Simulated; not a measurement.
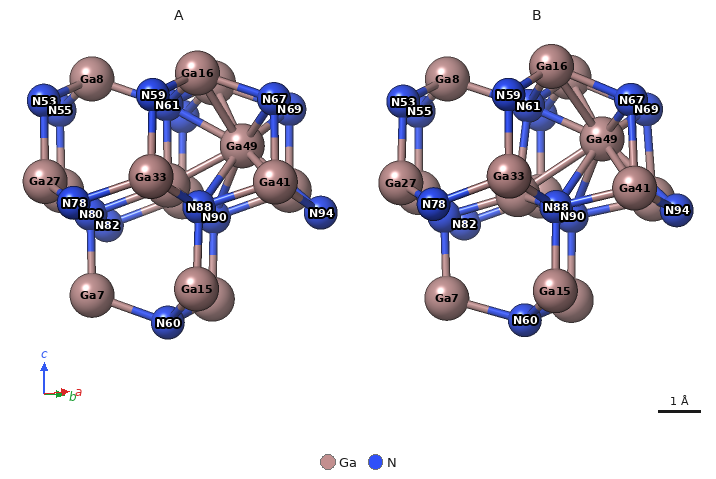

Two geometries of a defect cell of composition Ga49N48 (cell charge +3), drawn at one scale. One is the start of a relaxation, the other its converged end. A ball-and-stick model of the atoms within 4.2 Å of the atom that moves most (axes of the cell of the calculation (origin shifted)), seen from a free direction.

All numbers below come from DFT, PBEsol, PAW, plane waves. Set-up: plane-wave cutoff 420 eV; k-point mesh 1 × 1 × 1; mesh shifted by (0.25, 0.25, 0.25); no spin polarisation; atoms relaxed in a fixed cell; force threshold 0.03 eV/Å; at most 80 steps.

Q: Which geometry has the lower energy?

A: Structure B is the relaxed one. The atom that moves furthest is a Ga atom (0.30 Å along [−2 −1 −2]). By element the largest moves are Ga 0.30 Å, N 0.16 Å. The lattice vectors keep their values. Near-neighbour distances that change, for instance: Ga–Ga 2.011 → 2.415 Å, Ga–Ga 2.095 → 2.413 Å, Ga–N 1.936 → 2.142 Å, Ga–N 2.132 → 1.941 Å. Among the angles between lasting bonds that change: Ga–N–Ga 110.4° → 125.9°, Ga–N–Ga 110.9° → 125.4°, Ga–N–Ga 60.0° → 72.2°. The energy falls by 6.204 eV per cell of the calculation in 5 geometry steps. The largest force component goes from 7.7 to 0.019 eV/Å.

Limits of the set-up: the cell is charged, on a uniform background, and energies carry no finite-size correction.

The PBEsol relaxation behind this (97 atoms in its input) needed 6.7 s of wall time on one NVIDIA GB200 GPU, with 8 threads of Arm Neoverse V2. The command was `dft run in.yaml --threads 8 --pin off --max-ram 118750MiB --runs-dir r --events-out ev --progress --plain --backend cuda --devices 0, --max-vram 170GiB`. The host was shared with other jobs. The program was a development build.
